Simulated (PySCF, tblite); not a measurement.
**3-butyn-2-one: dynamics, then NMR shifts and electronic excitations on frames**

How do NMR shifts and electronic excitations of 3-butyn-2-one (`C#CC(C)=O`) change as the atoms move?

Programs: tblite 0.8.0 and PySCF 2.14.0, with density-fitted response routines of our own. Each step states its level of theory. These are calculated values for one molecule in the gas phase, unless marked as measured. Atoms are numbered from 0 throughout.

### 1 The molecule as given

9 atoms, charge 0, multiplicity 1; geometry from: GFN2-xTB.

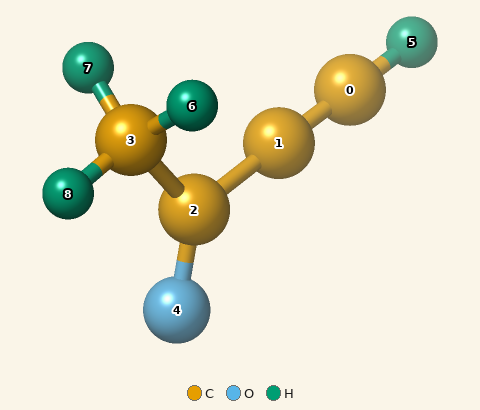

As it starts; carbon amber, oxygen blue, hydrogen teal, atoms numbered.

### 2 A short Langevin run with GFN2-xTB

The job: settings as JSON, then the geometry in Å.

```
{"job": {"kind": "md", "xc": "GFN2-xTB", "basis": "xTB", "temperature": 600, "steps": 2000, "every": 50, "frames": 5}, "charge": 0, "multiplicity": 1}
C      2.150982     0.641479    -0.102360
C      1.132182     0.041995     0.108540
C     -0.072784    -0.705433     0.372582
C     -1.319419     0.022800    -0.060403
O     -0.063356    -1.796567     0.884829
H      3.035770     1.175774    -0.292311
H     -1.385565     0.975416     0.462358
H     -1.266861     0.230378    -1.127754
H     -2.197387    -0.579848     0.156578
```

Method: GFN2-xTB Langevin dynamics, gas phase.

The run is started by

```sh
OMP_NUM_THREADS=1 python probes_run.py task.json out
```

One launch serves the whole session: the jobs run in the order shown.

Log:

```text
t/fs     T/K      E/eV
    0.0   558.2   -396.59316
   25.0   320.5   -396.20728
   50.0   344.4   -396.28816
   75.0   455.9   -396.14925
  100.0   407.1   -396.07553
  125.0   439.6   -396.24242
  150.0   427.9   -396.11278
  175.0   439.5   -396.21404
  200.0   355.5   -396.34588
  225.0   465.4   -396.14752
  250.0   279.0   -395.93756
  275.0   299.1   -395.90519
  300.0   446.7   -396.21095
  325.0   418.1   -396.16870
  350.0   550.1   -396.29098
  375.0   465.8   -396.31860
  400.0   545.2   -396.30531
  425.0   456.0   -396.08092
  450.0   432.2   -396.14389
  475.0   400.5   -395.97204
  500.0   490.1   -396.31089
  525.0   330.8   -395.96111
  550.0   524.1   -396.31276
  575.0   456.5   -396.04086
  600.0   524.3   -395.91285
  625.0   722.7   -396.21206
  650.0   418.3   -396.07417
  675.0   436.4   -396.21220
  700.0   429.1   -396.39974
  725.0   315.5   -396.13965
  750.0   512.9   -396.29659
  775.0   562.4   -396.15202
  800.0   630.1   -395.99527
  825.0   527.5   -396.05524
  850.0   303.1   -395.90087
  875.0   645.3   -396.21728
  900.0   481.0   -395.83231
  925.0   567.1   -395.83074
  950.0   663.6   -395.76864
  975.0   598.5   -395.58709
 1000.0   537.4   -395.62978
```

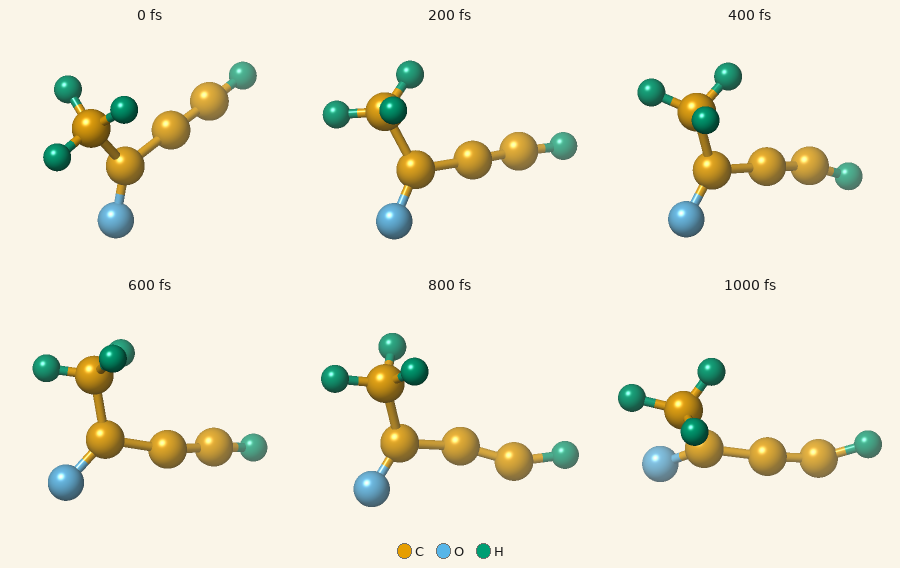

Frames of the run.

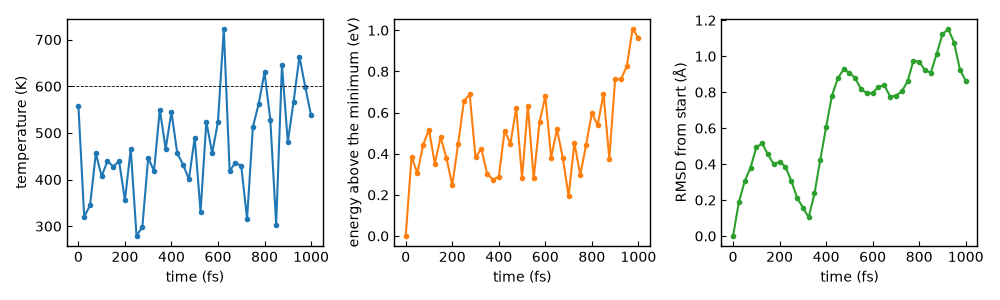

Temperature, potential energy and distance from the start.

Positions (Å) and forces (eV/Å) at 1000 fs:

```xyz
9

C     0.652    1.117    1.747    4.032    3.313    2.590
C    -0.372    0.805    1.271   -2.948   -0.688   -1.338
C    -1.458    0.412    0.487   -3.599    0.510   -1.516
C    -2.721    1.407    0.349    1.346   -1.947   -1.501
O    -1.587   -0.572   -0.190    0.901   -0.983   -0.022
H     1.278    1.897    2.237   -0.455   -1.799   -0.647
H    -2.414    2.388    0.247    1.124    2.028   -1.200
H    -3.393    1.062   -0.510    1.155    0.378    1.325
H    -3.239    1.540    1.223   -1.555   -0.812    2.308
```

### 3 Shielding tensors: 250 fs, PBE0/pcSseg-1

The job: settings as JSON, then the geometry in Å.

```
{"job": {"kind": "nmr", "xc": "PBE0", "basis": "pcSseg-1", "pop": false}, "charge": 0, "multiplicity": 1}
C      2.093900    -0.321200     0.933900
C      1.072900    -0.427200     0.325600
C     -0.250500    -0.922800     0.262400
C     -1.176900    -0.116900    -0.690700
O     -0.733600    -1.825500     0.856200
H      3.192200    -0.187600     1.203300
H     -1.598100     0.850900    -0.227800
H     -0.594800     0.341900    -1.525800
H     -1.885200    -0.848600    -1.084500
```

Level: GIAO PBE0/pcSseg-1 NMR shielding, non-relativistic, gas phase.

Log:

```text
coarse grid: 7912 points
cycle   1  E = -229.4844378744  dE =  7.515e-01  |g| = 7.774e-01  |ddm| = 2.727e+00
cycle   2  E = -229.0854062307  dE =  3.990e-01  |g| = 1.610e+00  |ddm| = 2.554e+00
cycle   3  E = -229.5992335640  dE = -5.138e-01  |g| = 1.880e-01  |ddm| = 2.029e+00
cycle   4  E = -229.6076783726  dE = -8.445e-03  |g| = 5.470e-02  |ddm| = 2.482e-01
cycle   5  E = -229.6083549418  dE = -6.766e-04  |g| = 1.193e-02  |ddm| = 5.261e-02
cycle   6  E = -229.6083864164  dE = -3.147e-05  |g| = 3.493e-03  |ddm| = 1.280e-02
cycle   7  E = -229.6083888368  dE = -2.420e-06  |g| = 1.517e-03  |ddm| = 4.711e-03
final grid: 77528 points
cycle   8  E = -229.6502946066  dE =  3.271e-06  |g| = 1.160e-02  |ddm| = 1.697e-02
cycle   9  E = -229.6502054557  dE =  8.915e-05  |g| = 2.451e-02  |ddm| = 2.946e-02
cycle  10  E = -229.6503201833  dE = -1.147e-04  |g| = 1.306e-03  |ddm| = 2.113e-02
cycle  11  E = -229.6503205463  dE = -3.630e-07  |g| = 4.759e-04  |ddm| = 1.100e-03
cycle  12  E = -229.6503205984  dE = -5.219e-08  |g| = 1.282e-04  |ddm| = 4.382e-04
cycle  13  E = -229.6503206025  dE = -4.063e-09  |g| = 2.638e-05  |ddm| = 1.147e-04
cycle  14  E = -229.6503206027  dE = -1.720e-10  |g| = 5.740e-06  |ddm| = 3.061e-05
converged SCF energy = -229.6503206027

GIAO shielding tensors (ppm)
atom      isotropic    diamagn.    paramagn.     s11        s22        s33       span
  0 C       85.185     260.777    -175.592     15.140     27.270    213.146    198.006
  1 C       99.698     263.859    -164.161     -5.226      4.250    300.070    305.296
  2 C        3.720     245.568    -241.848    -91.179     -5.337    107.675    198.854
  3 C      144.891     252.875    -107.984    115.330    127.914    191.428     76.098
  4 O     -374.141     398.318    -772.459   -985.311   -455.110    318.000   1303.312
  5 H       26.617      27.932      -1.314     22.864     23.283     33.705     10.840
  6 H       27.731      28.031      -0.300     25.783     26.052     31.360      5.577
  7 H       28.914      29.764      -0.849     26.589     29.072     31.082      4.493
  8 H       29.327      29.541      -0.214     26.344     28.084     33.555      7.211
```

Run time: 6.5 s. Hardware: 1 thread of Arm Neoverse V1, shared host; peak memory 0.46 GiB.

The references, computed at this level on geometries of the same kind, shield at (ppm): ¹H TMS 31.72, ¹³C TMS 186.9, ¹⁷O H2O 336.1. Their shielding less the atom's gives the shift. The references are single molecules in the gas phase, so shifts against H2O, NH3, PH3, H3PO4 or CFCl3 are not on the usual liquid scales and can be off by tens of ppm. Each atom is listed at this fixed geometry, with no averaging over motion; a spectrum would average atoms that exchange fast.

| atoms | environment | σ (ppm) | δ (ppm) |
| --- | --- | --- | --- |
| C2 | carbonyl carbon of an ynone | 3.7 | 183.2 |
| C0 | terminal alkyne carbon | 85.2 | 101.7 |
| C1 | alkyne carbon | 99.7 | 87.2 |
| C3 | methyl carbon α to a carbonyl | 144.9 | 42.0 |
| H5 | hydrogen on a terminal alkyne carbon | 26.62 | 5.10 |
| H6 | hydrogen on a methyl carbon α to a carbonyl | 27.73 | 3.99 |
| H7 | hydrogen on a methyl carbon α to a carbonyl | 28.91 | 2.80 |
| H8 | hydrogen on a methyl carbon α to a carbonyl | 29.33 | 2.39 |
| O4 | ketone oxygen | -374.1 | 710.2 |

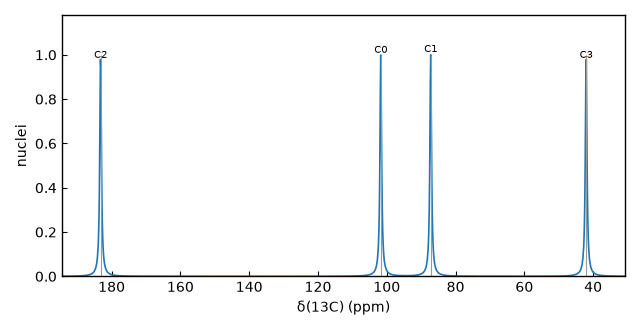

¹³C lines at the computed shifts, without couplings. Lines are broadened to a width of 0.56 ppm (Lorentzian).

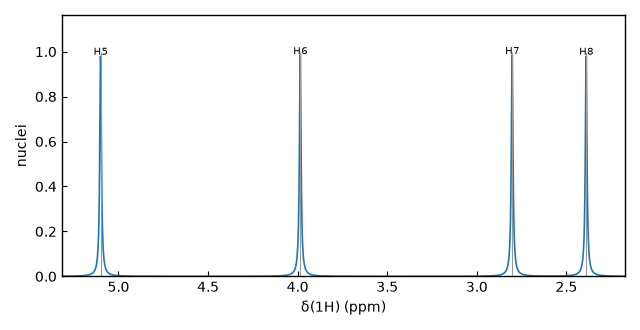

¹H lines at the computed shifts, without couplings. Lines are broadened to a width of 0.01 ppm (Lorentzian).

### 4 Ultraviolet spectrum: 250 fs, PBE0/def2-SVPD

Settings changed since step 3:

```diff
@@ -1,2 +1,2 @@
-{"job": {"kind": "nmr", "xc": "PBE0", "basis": "pcSseg-1", "pop": false}, "charge": 0, "multiplicity": 1}
+{"job": {"kind": "uv", "xc": "PBE0", "basis": "def2-SVPD", "nstates": 5, "ntriplets": 0}, "charge": 0, "multiplicity": 1}
 C      2.093900    -0.321200     0.933900
```

Level: TDDFT PBE0/def2-SVPD, vertical, gas phase, core orbitals frozen in the response.

Log:

```text
coarse grid: 7912 points
cycle   1  E = -229.3557052508  dE =  7.124e-01  |g| = 7.440e-01  |ddm| = 5.068e+00
cycle   2  E = -228.9547440646  dE =  4.010e-01  |g| = 1.583e+00  |ddm| = 3.033e+00
cycle   3  E = -229.4668484384  dE = -5.121e-01  |g| = 1.743e-01  |ddm| = 2.146e+00
cycle   4  E = -229.4743406601  dE = -7.492e-03  |g| = 5.311e-02  |ddm| = 4.845e-01
cycle   5  E = -229.4750069313  dE = -6.663e-04  |g| = 1.332e-02  |ddm| = 9.822e-02
cycle   6  E = -229.4750361351  dE = -2.920e-05  |g| = 7.775e-03  |ddm| = 2.680e-02
cycle   7  E = -229.4750506735  dE = -1.454e-05  |g| = 2.377e-03  |ddm| = 1.031e-02
cycle   8  E = -229.4750520389  dE = -1.365e-06  |g| = 4.210e-04  |ddm| = 4.256e-03
final grid: 77528 points
cycle   9  E = -229.5162211279  dE = -2.347e-06  |g| = 9.631e-03  |ddm| = 7.294e-02
cycle  10  E = -229.5161625420  dE =  5.859e-05  |g| = 1.976e-02  |ddm| = 2.893e-02
cycle  11  E = -229.5162398231  dE = -7.728e-05  |g| = 1.014e-03  |ddm| = 1.929e-02
cycle  12  E = -229.5162400686  dE = -2.456e-07  |g| = 1.797e-04  |ddm| = 1.770e-03
cycle  13  E = -229.5162400713  dE = -2.717e-09  |g| = 1.475e-04  |ddm| = 3.437e-04
cycle  14  E = -229.5162400768  dE = -5.430e-09  |g| = 2.952e-05  |ddm| = 2.214e-04
cycle  15  E = -229.5162400770  dE = -2.382e-10  |g| = 5.362e-06  |ddm| = 6.922e-05
converged SCF energy = -229.5162400770

Static polarisability (au): isotropic 50.987, principal 35.870 48.153 68.939

Singlet excitations
state   eV       nm        f      main configurations
  1   3.8327    323.5   0.00066   H->L 0.97
  2   5.0474    245.6   0.00157   H-1->L 0.98
  3   5.7874    214.2   0.02648   H-2->L 0.49, H->L+1 0.37, H-1->L+1 0.13
  4   6.1554    201.4   0.04223   H->L+1 0.55, H-2->L 0.19, H-1->L+1 0.14
  5   6.6141    187.5   0.02897   H-2->L+1 0.85
```

It took 6.8 s on 1 thread of Arm Neoverse V1, shared host; peak memory 0.56 GiB.

Frontier orbitals and where they lie:

| orbital | eV | atoms |
| --- | --- | --- |
| HOMO−3 | -10.52 | C3 37 %, H6 16 %, O4 16 % |
| HOMO−2 | -9.06 | C0 37 %, C1 36 %, O4 15 % |
| HOMO−1 | -8.89 | C0 41 %, C1 40 %, C3 6 % |
| HOMO | -7.80 | O4 62 %, C3 14 %, C2 13 % |
| LUMO | -1.93 | C2 25 %, C0 24 %, O4 23 % |
| LUMO+1 | -0.43 | C0 37 %, C1 36 %, H5 7 % |
| LUMO+2 | 0.87 | C0 22 %, C3 20 %, C1 14 % |

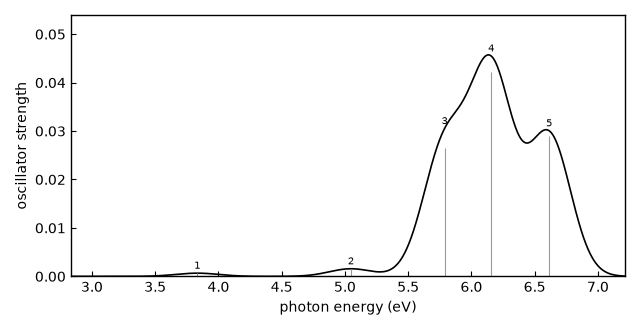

Absorption spectrum from the 5 singlet states computed; above the last one it falls off for lack of states. Lines are broadened to a width of 0.40 eV (Gaussian).

Further results of this job:

| property | computed |
| --- | --- |
| dipole moment (D) | 2.84 |
| polarisability (Å³) | 7.56 |
| HOMO–LUMO gap (eV) | 5.87 |
| −ε(HOMO) (eV) | 7.80 |

### 5 Shielding tensors: 425 fs, PBE0/pcSseg-1

The job: settings as JSON, then the geometry in Å.

```
{"job": {"kind": "nmr", "xc": "PBE0", "basis": "pcSseg-1", "pop": false}, "charge": 0, "multiplicity": 1}
C      2.097900    -0.951500     0.426300
C      0.924100    -0.657800     0.347700
C     -0.421200    -0.997300     0.039700
C     -1.316600     0.096100    -0.572900
O     -0.872700    -2.087100     0.150900
H      3.141200    -0.770800     0.544300
H     -0.624500     0.656600    -1.320500
H     -2.044600    -0.489700    -1.186600
H     -1.774100     0.882400    -0.027400
```

With the program's defaults for keys left out, this is: GIAO PBE0/pcSseg-1 NMR shielding, non-relativistic, gas phase.

Log:

```text
coarse grid: 7912 points
cycle   1  E = -229.4883431481  dE =  7.624e-01  |g| = 7.799e-01  |ddm| = 2.726e+00
cycle   2  E = -229.0567119299  dE =  4.316e-01  |g| = 1.659e+00  |ddm| = 2.589e+00
cycle   3  E = -229.6032006078  dE = -5.465e-01  |g| = 1.811e-01  |ddm| = 2.061e+00
cycle   4  E = -229.6109340017  dE = -7.733e-03  |g| = 5.971e-02  |ddm| = 2.421e-01
cycle   5  E = -229.6116129143  dE = -6.789e-04  |g| = 2.650e-02  |ddm| = 5.988e-02
cycle   6  E = -229.6117567194  dE = -1.438e-04  |g| = 1.127e-02  |ddm| = 2.338e-02
cycle   7  E = -229.6117880875  dE = -3.137e-05  |g| = 2.326e-03  |ddm| = 7.612e-03
cycle   8  E = -229.6117893310  dE = -1.243e-06  |g| = 4.598e-04  |ddm| = 3.450e-03
final grid: 77528 points
cycle   9  E = -229.6544092214  dE = -4.189e-06  |g| = 1.040e-02  |ddm| = 1.861e-02
cycle  10  E = -229.6543446472  dE =  6.457e-05  |g| = 2.121e-02  |ddm| = 2.616e-02
cycle  11  E = -229.6544300378  dE = -8.539e-05  |g| = 1.128e-03  |ddm| = 1.884e-02
cycle  12  E = -229.6544303182  dE = -2.805e-07  |g| = 1.737e-04  |ddm| = 1.152e-03
cycle  13  E = -229.6544303203  dE = -2.112e-09  |g| = 1.505e-04  |ddm| = 2.414e-04
cycle  14  E = -229.6544303256  dE = -5.262e-09  |g| = 4.090e-05  |ddm| = 1.167e-04
cycle  15  E = -229.6544303260  dE = -4.268e-10  |g| = 6.951e-06  |ddm| = 3.733e-05
converged SCF energy = -229.6544303260

GIAO shielding tensors (ppm)
atom      isotropic    diamagn.    paramagn.     s11        s22        s33       span
  0 C       88.909     263.185    -174.276     24.383     35.628    206.715    182.331
  1 C       93.177     263.301    -170.124    -23.703      6.287    296.947    320.649
  2 C        6.247     244.182    -237.936    -89.931      5.437    103.233    193.164
  3 C      146.688     252.019    -105.331    120.895    128.335    190.835     69.940
  4 O     -375.498     396.697    -772.195   -968.400   -461.684    303.590   1271.989
  5 H       28.648      30.682      -2.034     24.609     25.310     36.024     11.415
  6 H       28.269      28.634      -0.365     25.728     28.399     30.680      4.952
  7 H       28.794      28.864      -0.070     25.874     27.560     32.947      7.072
  8 H       29.222      29.955      -0.734     26.966     27.569     33.130      6.165
```

Wall time 4.4 s (1 thread of Arm Neoverse V1, shared host); peak memory 0.5 GiB.

In short: δ C2 180.7, C0 98.0, C1 93.7, C3 40.2, H6 3.45, H5 3.07 ppm.

### 6 Excited states and response: 425 fs, PBE0/def2-SVPD

Settings changed since step 5:

```diff
@@ -1,2 +1,2 @@
-{"job": {"kind": "nmr", "xc": "PBE0", "basis": "pcSseg-1", "pop": false}, "charge": 0, "multiplicity": 1}
+{"job": {"kind": "uv", "xc": "PBE0", "basis": "def2-SVPD", "nstates": 5, "ntriplets": 0}, "charge": 0, "multiplicity": 1}
 C      2.097900    -0.951500     0.426300
```

With the program's defaults for keys left out, this is: TDDFT PBE0/def2-SVPD, vertical, gas phase, core orbitals frozen in the response.

Log:

```text
coarse grid: 7912 points
cycle   1  E = -229.3597247062  dE =  7.227e-01  |g| = 7.464e-01  |ddm| = 4.565e+00
cycle   2  E = -228.9273010235  dE =  4.324e-01  |g| = 1.630e+00  |ddm| = 2.892e+00
cycle   3  E = -229.4707515661  dE = -5.435e-01  |g| = 1.685e-01  |ddm| = 2.111e+00
cycle   4  E = -229.4775987696  dE = -6.847e-03  |g| = 5.955e-02  |ddm| = 5.066e-01
cycle   5  E = -229.4782311823  dE = -6.324e-04  |g| = 3.229e-02  |ddm| = 1.108e-01
cycle   6  E = -229.4784803186  dE = -2.491e-04  |g| = 8.950e-03  |ddm| = 4.515e-02
cycle   7  E = -229.4785002892  dE = -1.997e-05  |g| = 2.018e-03  |ddm| = 1.307e-02
cycle   8  E = -229.4785013157  dE = -1.026e-06  |g| = 3.961e-04  |ddm| = 4.206e-03
final grid: 77528 points
cycle   9  E = -229.5204250479  dE = -5.460e-06  |g| = 9.636e-03  |ddm| = 5.677e-02
cycle  10  E = -229.5203670260  dE =  5.802e-05  |g| = 1.965e-02  |ddm| = 3.018e-02
cycle  11  E = -229.5204438125  dE = -7.679e-05  |g| = 1.107e-03  |ddm| = 1.995e-02
cycle  12  E = -229.5204441071  dE = -2.945e-07  |g| = 1.359e-04  |ddm| = 1.944e-03
cycle  13  E = -229.5204441092  dE = -2.098e-09  |g| = 1.057e-04  |ddm| = 2.889e-04
cycle  14  E = -229.5204441116  dE = -2.441e-09  |g| = 4.039e-05  |ddm| = 1.641e-04
cycle  15  E = -229.5204441120  dE = -4.296e-10  |g| = 6.980e-06  |ddm| = 6.926e-05
converged SCF energy = -229.5204441120

Static polarisability (au): isotropic 50.574, principal 35.389 47.780 68.552

Singlet excitations
state   eV       nm        f      main configurations
  1   3.8620    321.0   0.00069   H->L 0.97
  2   5.0480    245.6   0.00337   H-1->L 0.72, H-2->L 0.24
  3   5.6181    220.7   0.02198   H-2->L 0.45, H->L+1 0.35, H-1->L 0.09
  4   6.1252    202.4   0.02672   H->L+1 0.42, H-1->L+1 0.39, H-2->L 0.09
  5   6.4920    191.0   0.05910   H-2->L+1 0.60, H->L+1 0.16, H-1->L+1 0.09
```

Run time: 6.6 s. Hardware: 1 thread of Arm Neoverse V1, shared host; peak memory 0.56 GiB.

Key values: HOMO -7.85 eV, LUMO -1.94 eV; lowest singlet 3.86 eV.

### 7 Nuclear shieldings: 625 fs, PBE0/pcSseg-1

The job: settings as JSON, then the geometry in Å.

```
{"job": {"kind": "nmr", "xc": "PBE0", "basis": "pcSseg-1", "pop": false}, "charge": 0, "multiplicity": 1}
C      1.482700    -0.226200     1.248200
C      0.467000    -0.508000     0.677300
C     -0.826000    -0.757000     0.104600
C     -1.267400     0.482600    -0.619400
O     -1.456000    -1.698800     0.332600
H      2.346400     0.059600     1.743700
H     -0.396000     1.000400    -1.071200
H     -2.069700     0.044100    -1.278300
H     -1.863100     1.074100     0.093000
```

Level: GIAO PBE0/pcSseg-1 NMR shielding, non-relativistic, gas phase.

Log:

```text
coarse grid: 7912 points
cycle   1  E = -229.5040418375  dE =  8.681e-01  |g| = 7.632e-01  |ddm| = 2.803e+00
cycle   2  E = -229.2279741061  dE =  2.761e-01  |g| = 1.434e+00  |ddm| = 2.560e+00
cycle   3  E = -229.6132738689  dE = -3.853e-01  |g| = 1.635e-01  |ddm| = 1.874e+00
cycle   4  E = -229.6194752045  dE = -6.201e-03  |g| = 4.298e-02  |ddm| = 1.812e-01
cycle   5  E = -229.6198696646  dE = -3.945e-04  |g| = 1.244e-02  |ddm| = 4.384e-02
cycle   6  E = -229.6198963636  dE = -2.670e-05  |g| = 6.271e-03  |ddm| = 1.127e-02
cycle   7  E = -229.6199049994  dE = -8.636e-06  |g| = 2.054e-03  |ddm| = 4.984e-03
final grid: 77528 points
cycle   8  E = -229.6619207792  dE = -4.136e-07  |g| = 1.226e-02  |ddm| = 2.824e-02
cycle   9  E = -229.6618378943  dE =  8.288e-05  |g| = 2.387e-02  |ddm| = 3.008e-02
cycle  10  E = -229.6619500426  dE = -1.121e-04  |g| = 1.124e-03  |ddm| = 2.135e-02
cycle  11  E = -229.6619503245  dE = -2.819e-07  |g| = 3.786e-04  |ddm| = 1.022e-03
cycle  12  E = -229.6619503498  dE = -2.528e-08  |g| = 1.830e-04  |ddm| = 3.836e-04
cycle  13  E = -229.6619503577  dE = -7.960e-09  |g| = 2.683e-05  |ddm| = 1.301e-04
cycle  14  E = -229.6619503579  dE = -1.796e-10  |g| = 6.783e-06  |ddm| = 3.355e-05
converged SCF energy = -229.6619503579

GIAO shielding tensors (ppm)
atom      isotropic    diamagn.    paramagn.     s11        s22        s33       span
  0 C      100.612     257.235    -156.623     40.637     57.467    203.732    163.096
  1 C      101.208     263.794    -162.586     -8.750     14.939    297.435    306.186
  2 C       10.870     246.859    -235.989    -82.347      8.523    106.433    188.780
  3 C      145.186     251.616    -106.429    122.561    125.664    187.334     64.773
  4 O     -286.018     396.682    -682.699   -843.134   -387.962    373.044   1216.178
  5 H       29.393      34.052      -4.659     25.558     26.010     36.611     11.053
  6 H       28.042      28.452      -0.410     25.273     29.002     29.851      4.578
  7 H       28.518      27.920       0.598     25.958     26.945     32.652      6.694
  8 H       28.679      28.495       0.185     26.565     27.532     31.941      5.376
```

Run time: 4.4 s. Hardware: 1 thread of Arm Neoverse V1, shared host; peak memory 0.5 GiB.

This run: δ C2 176.1, C0 86.3, C1 85.7, C3 41.7, H6 3.67, H7 3.20 ppm.

(Part 1 of 2 ends here.)
